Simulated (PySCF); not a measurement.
# Se³⁺: basis, grid and Hamiltonian, part 2 of 2

PySCF 2.14.0; each run moves one setting of the base script, with the edits that it forces.

## 6. Cc-pvtz-dk

Run 4 changes basis set: sapporo-dkh3-dzp-2012 → cc-pvtz-dk.

File input.py:

```python
from pyscf import gto, scf, cc

mol = gto.M(
    atom='Se 0 0 0',
    basis='cc-pvtz-dk',
    charge=3,
    spin=1,
    symmetry=True,
    verbose=4,
)
mf = scf.UHF(mol)
mf = mf.sfx2c1e()
mf.kernel()
mycc = cc.CCSD(mf, frozen=9)
mycc.kernel()
mycc.ccsd_t()
mf.dip_moment()
print('orbital energies (hartree):', [e[max(0, n-3):n+3].round(4) for e, n in zip(mf.mo_energy, mol.nelec)])
```

Started as:

```sh
> OMP_NUM_THREADS=1 python input.py
```

Standard output:

```text
[lines on the frontier levels of each cycle are left out]
PySCF version 2.14.0

[INPUT] verbose = 4
[INPUT] num. atoms = 1
[INPUT] num. electrons = 31
[INPUT] charge = 3
[INPUT] spin (= nelec alpha-beta = 2S) = 1
[INPUT] symmetry True subgroup None
[INPUT] Mole.unit = angstrom
[INPUT] Symbol           X                Y                Z      unit          X                Y                Z       unit  Magmom
[INPUT]  1 Se     0.000000000000   0.000000000000   0.000000000000 AA    0.000000000000   0.000000000000   0.000000000000 Bohr   0.0

nuclear repulsion = 0
point group symmetry = SO3
symmetry origin: [0. 0. 0.]
symmetry axis x: [1. 0. 0.]
symmetry axis y: [0. 1. 0.]
symmetry axis z: [0. 0. 1.]
num. orbitals of irrep s+0 = 6
num. orbitals of irrep p-1 = 5
num. orbitals of irrep p+0 = 5
num. orbitals of irrep p+1 = 5
num. orbitals of irrep d-2 = 3
num. orbitals of irrep d-1 = 3
num. orbitals of irrep d+0 = 3
num. orbitals of irrep d+1 = 3
num. orbitals of irrep d+2 = 3
num. orbitals of irrep f-3 = 1
num. orbitals of irrep f-2 = 1
num. orbitals of irrep f-1 = 1
num. orbitals of irrep f+0 = 1
num. orbitals of irrep f+1 = 1
num. orbitals of irrep f+2 = 1
num. orbitals of irrep f+3 = 1
number of shells = 10
number of NR pGTOs = 111
number of NR cGTOs = 43
basis = cc-pvtz-dk
ecp = {}

******** <class 'pyscf.x2c.sfx2c1e.sfX2C1eSymAdaptedUHF'> ********
method = sfX2C1eSymAdaptedUHF
initial guess = minao
damping factor = 0
level_shift factor = 0
DIIS = <class 'pyscf.scf.diis.CDIIS'>
diis_start_cycle = 1
diis_space = 8
diis_damp = 0
SCF conv_tol = 1e-09
SCF conv_tol_grad = None
SCF max_cycles = 50
direct_scf = True
direct_scf_tol = 1e-13
number electrons alpha = 16  beta = 15

******** <class 'pyscf.x2c.sfx2c1e.SpinFreeX2CHelper'> ********
approx = 1e
xuncontract = 1
Freeze 0 electrons in irreps []
    31 free electrons in irreps s+0 p-1 p+0 p+1 d-2 d-1 d+0 d+1 d+2 f-3 f-2 f-1 f+0 f+1 f+2 f+3
Set gradient conv threshold to 3.16228e-05
init E= -2427.80059548592

cycle= 1 E= -2425.72760540112  delta_E= 2.07  |g|= 0.435  |ddm|= 0.785
cycle= 2 E= -2425.85487643585  delta_E= -0.127  |g|= 0.15  |ddm|= 0.563
cycle= 3 E= -2425.86084324801  delta_E= -0.00597  |g|= 0.0269  |ddm|= 0.136
cycle= 4 E= -2425.86139700214  delta_E= -0.000554  |g|= 0.0036  |ddm|= 0.0439
cycle= 5 E= -2425.86140703409  delta_E= -1e-05  |g|= 0.000511  |ddm|= 0.00578
cycle= 6 E= -2425.86140721169  delta_E= -1.78e-07  |g|= 2.92e-05  |ddm|= 0.00106
cycle= 7 E= -2425.86140721213  delta_E= -4.39e-10  |g|= 2.51e-06  |ddm|= 5.64e-05
Extra cycle  E= -2425.86140721214  delta_E= -3.18e-12  |g|= 5.63e-07  |ddm|= 3.86e-06
converged SCF energy = -2425.86140721214  <S^2> = 0.75013066  2S+1 = 2.0001307

******** <class 'pyscf.cc.uccsd.UCCSD'> ********
CC2 = 0
CCSD nocc = (np.int64(7), np.int64(6)), nmo = (34, 34)
frozen orbitals 9
max_cycle = 50
direct = 0
conv_tol = 1e-07
conv_tol_normt = 1e-06
diis_space = 6
diis_start_cycle = 0
diis_start_energy_diff = 1e+09
Init t2, MP2 energy = -0.097703475125379
Init E_corr(UCCSD) = -0.100634978038253
cycle = 1  E_corr(UCCSD) = -0.108396109524371  dE = -0.00776113149  norm(t1,t2) = 0.0410335
cycle = 2  E_corr(UCCSD) = -0.112204380873346  dE = -0.00380827135  norm(t1,t2) = 0.0136454
cycle = 3  E_corr(UCCSD) = -0.113455312509177  dE = -0.00125093164  norm(t1,t2) = 0.00546148
cycle = 4  E_corr(UCCSD) = -0.113617220945672  dE = -0.000161908436  norm(t1,t2) = 0.000766268
cycle = 5  E_corr(UCCSD) = -0.113586287573979  dE = 3.09333717e-05  norm(t1,t2) = 0.000193902
cycle = 6  E_corr(UCCSD) = -0.113587375552834  dE = -1.08797885e-06  norm(t1,t2) = 1.60014e-05
cycle = 7  E_corr(UCCSD) = -0.113587407961926  dE = -3.24090916e-08  norm(t1,t2) = 1.95276e-06
cycle = 8  E_corr(UCCSD) = -0.113587405472297  dE = 2.48962904e-09  norm(t1,t2) = 3.82943e-07
UCCSD converged
E(UCCSD) = -2425.974994617608  E_corr = -0.1135874054722968
UCCSD(T) correction = -0.00270682582796871
Dipole moment(X, Y, Z, Debye):  0.00000, -0.00000, -0.00000
orbital energies (hartree): [array([-3.9319, -2.0395, -1.5449, -1.1281, -1.128 , -0.5227]), array([-3.9225, -3.9225, -1.9254, -1.0983, -1.0983, -1.04  ])]
```

Run time: 3.9 s. Hardware: 1 thread of Arm Neoverse N1, shared host.

Result: E(SCF) = -2425.861407 Eh (-1.6087 eV from the base), 7 cycles, E(CCSD) − E(SCF) = -0.11359 Eh, (T) = -0.00271 Eh, ⟨S²⟩ = 0.750.

## 7. Cartesian functions on

Run 5 changes Cartesian functions: off → on.

File input.py:

```python
from pyscf import gto, scf, cc

mol = gto.M(
    atom='Se 0 0 0',
    basis='sapporo-dkh3-dzp-2012',
    charge=3,
    spin=1,
    symmetry=True,
    cart=True,
    verbose=4,
)
mf = scf.UHF(mol)
mf = mf.sfx2c1e()
mf.kernel()
mycc = cc.CCSD(mf, frozen=9)
mycc.kernel()
mycc.ccsd_t()
mf.dip_moment()
print('orbital energies (hartree):', [e[max(0, n-3):n+3].round(4) for e, n in zip(mf.mo_energy, mol.nelec)])
```

Started as:

```sh
> OMP_NUM_THREADS=1 python input.py
```

Standard output:

```text
[lines on the frontier levels of each cycle are left out]
WARN: This version does not support symmetry SO3 for cartesian GTO basis. Its subgroup D2h is used

PySCF version 2.14.0

[INPUT] verbose = 4
[INPUT] num. atoms = 1
[INPUT] num. electrons = 31
[INPUT] charge = 3
[INPUT] spin (= nelec alpha-beta = 2S) = 1
[INPUT] symmetry True subgroup None
[INPUT] Mole.unit = angstrom
[INPUT] Cartesian GTO integrals (6d 10f)
[INPUT] Symbol           X                Y                Z      unit          X                Y                Z       unit  Magmom
[INPUT]  1 Se     0.000000000000   0.000000000000   0.000000000000 AA    0.000000000000   0.000000000000   0.000000000000 Bohr   0.0

nuclear repulsion = 0
point group symmetry = SO3, use subgroup D2h
symmetry origin: [0. 0. 0.]
symmetry axis x: [1. 0. 0.]
symmetry axis y: [0. 1. 0.]
symmetry axis z: [0. 0. 1.]
num. orbitals of irrep Ag = 15
num. orbitals of irrep B1g = 3
num. orbitals of irrep B2g = 3
num. orbitals of irrep B3g = 3
num. orbitals of irrep Au = 1
num. orbitals of irrep B1u = 8
num. orbitals of irrep B2u = 8
num. orbitals of irrep B3u = 8
number of shells = 15
number of NR pGTOs = 134
number of NR cGTOs = 49
basis = sapporo-dkh3-dzp-2012
ecp = {}

******** <class 'pyscf.x2c.sfx2c1e.sfX2C1eSymAdaptedUHF'> ********
method = sfX2C1eSymAdaptedUHF
initial guess = minao
damping factor = 0
level_shift factor = 0
DIIS = <class 'pyscf.scf.diis.CDIIS'>
diis_start_cycle = 1
diis_space = 8
diis_damp = 0
SCF conv_tol = 1e-09
SCF conv_tol_grad = None
SCF max_cycles = 50
direct_scf = True
direct_scf_tol = 1e-13
number electrons alpha = 16  beta = 15

******** <class 'pyscf.x2c.sfx2c1e.SpinFreeX2CHelper'> ********
approx = 1e
xuncontract = 1
Freeze 0 electrons in irreps []
    31 free electrons in irreps Ag B1g B2g B3g Au B1u B2u B3u
Set gradient conv threshold to 3.16228e-05
init E= -2427.74183773706

cycle= 1 E= -2425.67530130758  delta_E= 2.07  |g|= 0.451  |ddm|= 1.46
cycle= 2 E= -2425.80097939945  delta_E= -0.126  |g|= 0.252  |ddm|= 0.831
cycle= 3 E= -2425.80852302271  delta_E= -0.00754  |g|= 0.0532  |ddm|= 0.145
cycle= 4 E= -2425.80959446155  delta_E= -0.00107  |g|= 0.00924  |ddm|= 0.103
cycle= 5 E= -2425.80962873428  delta_E= -3.43e-05  |g|= 0.0012  |ddm|= 0.0149
cycle= 6 E= -2425.80962965821  delta_E= -9.24e-07  |g|= 0.000153  |ddm|= 0.00187
cycle= 7 E= -2425.80962967455  delta_E= -1.63e-08  |g|= 1.17e-05  |ddm|= 0.000328
cycle= 8 E= -2425.80962967463  delta_E= -7.82e-11  |g|= 1.39e-06  |ddm|= 2.05e-05
Extra cycle  E= -2425.80962967463  delta_E= -4.55e-13  |g|= 3.85e-07  |ddm|= 2.17e-06
converged SCF energy = -2425.80962967463  <S^2> = 0.75724258  2S+1 = 2.0072295

******** <class 'pyscf.cc.uccsd.UCCSD'> ********
CC2 = 0
CCSD nocc = (np.int64(7), np.int64(6)), nmo = (40, 40)
frozen orbitals 9
max_cycle = 50
direct = 0
conv_tol = 1e-07
conv_tol_normt = 1e-06
diis_space = 6
diis_start_cycle = 0
diis_start_energy_diff = 1e+09
Init t2, MP2 energy = -0.416581202117213
Init E_corr(UCCSD) = -0.416581202117273
cycle = 1  E_corr(UCCSD) = -0.399395614112449  dE = 0.017185588  norm(t1,t2) = 0.041204
cycle = 2  E_corr(UCCSD) = -0.405140181570249  dE = -0.00574456746  norm(t1,t2) = 0.0137052
cycle = 3  E_corr(UCCSD) = -0.405864610896144  dE = -0.000724429326  norm(t1,t2) = 0.0052701
cycle = 4  E_corr(UCCSD) = -0.406213509819375  dE = -0.000348898923  norm(t1,t2) = 0.000879508
cycle = 5  E_corr(UCCSD) = -0.406206586458859  dE = 6.92336052e-06  norm(t1,t2) = 0.00017835
cycle = 6  E_corr(UCCSD) = -0.406199825437814  dE = 6.76102104e-06  norm(t1,t2) = 1.66963e-05
cycle = 7  E_corr(UCCSD) = -0.40620089261095  dE = -1.06717314e-06  norm(t1,t2) = 3.8364e-06
cycle = 8  E_corr(UCCSD) = -0.406200834723377  dE = 5.78875732e-08  norm(t1,t2) = 7.02264e-07
UCCSD converged
E(UCCSD) = -2426.215830509355  E_corr = -0.4062008347233769
UCCSD(T) correction = -0.00275750823800562
Dipole moment(X, Y, Z, Debye):  0.00000, -0.00000, -0.00000
orbital energies (hartree): [array([-3.9423, -2.0455, -1.5495, -1.1276, -1.1276, -0.5062]), array([-3.9357, -3.9289, -1.9338, -1.1058, -1.1058, -1.0375])]
```

It took 6.1 s on 1 thread of Arm Neoverse N1, shared host; peak memory 0.24 GiB.

Result: E(SCF) = -2425.809630 Eh (-0.1998 eV from the base), 8 cycles, E(CCSD) − E(SCF) = -0.40620 Eh, (T) = -0.00276 Eh, ⟨S²⟩ = 0.757.

## 8. Side by side

What follows sums up all 2 parts.

| run | E(SCF) (hartree) | from base (eV) | cycles | gap, α spin (eV) | functions | after the SCF |
| --- | --- | --- | --- | --- | --- | --- |
| base | -2425.802287 | 0 | 8 | 11.14 | 43 | CCSD(T) correlation -11.161 eV, core frozen |
| ano-rcc-vdzp | -2425.861220 | -1.6037 | 7 | 11.08 | 27 | CCSD(T) correlation -1.620 eV, core frozen |
| 6-31g (X2C off) | -2397.265024 | not comparable | 7 | 11.17 | 27 | CCSD(T) correlation -4.194 eV, core frozen |
| pcseg-2 (X2C off) | -2397.620901 | not comparable | 7 | 11.27 | 43 | CCSD(T) correlation -3.102 eV, core frozen |
| cc-pvtz-dk | -2425.861407 | -1.6087 | 7 | 11.34 | 43 | CCSD(T) correlation -3.165 eV, core frozen |
| Cartesian functions on | -2425.809630 | -0.1998 | 8 | 11.48 | 49 | CCSD(T) correlation -11.128 eV, core frozen |

Wall time on 1 thread of Arm Neoverse N1, shared host, start-up included: base 4 s; ano-rcc-vdzp 2.9 s; 6-31g (X2C off) 1.5 s; pcseg-2 (X2C off) 4 s; cc-pvtz-dk 3.9 s; Cartesian functions on 6.1 s.

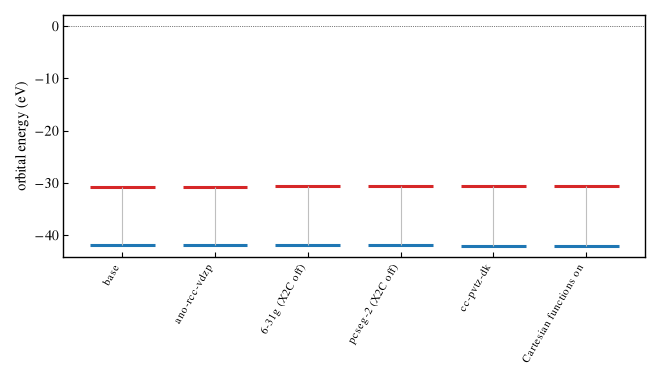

Frontier levels by run: filled blue, empty red. Open-shell runs show the α spin alone.

Of the runs whose energies can be compared, “cc-pvtz-dk” moves the SCF energy most (-1.609 eV). ano-rcc-vdzp (27 functions) gives an energy 1.60 eV lower than sapporo-dkh3-dzp-2012 (43); size alone doesn't order basis sets of different families. cc-pvtz-dk (43 functions) gives an energy 1.61 eV lower than sapporo-dkh3-dzp-2012 (43).
